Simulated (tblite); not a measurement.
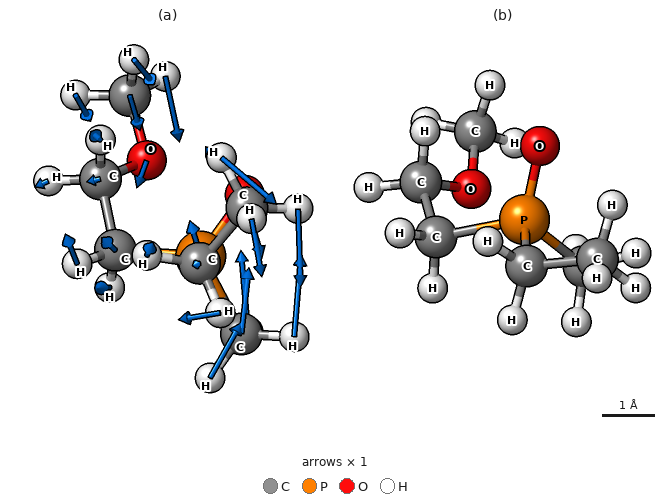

The structure of C6H15O2P before (left) and after (right) a relaxation, at one scale. The blue arrows give the displacements, at their true length.

Style: ball-and-stick. Shown from a free direction.

All numbers below come from GFN2-xTB geometry optimisation, gas phase (tblite 0.8.0). 

What changed between the two?

The atom that moves furthest after the best rigid fit is an H atom (1.66 Å). By element the largest moves are H 1.66 Å, O 1.49 Å, C 1.32 Å, P 0.81 Å. Some distances before and after: C–P 1.804 → 1.854 Å, O–P 1.513 → 1.468 Å, C–H 1.129 → 1.088 Å, C–O 1.372 → 1.405 Å. Among the angles between lasting bonds that change: C–P–C 112.5° → 102.6°, O–C–H 112.7° → 106.7°, P–C–C 112.0° → 106.0°. Among other motions, groups turn about C–P by about 55°, C–P by about 50°. The energy falls by 79.8 kJ/mol in 283 geometry steps.

Timing: the GFN2-xTB geometry optimisation behind this (24 atoms in its input) took 2.6 s of wall time on one thread of Arm Neoverse V1, with a peak memory of 0.18 GiB. The host was shared with other jobs.
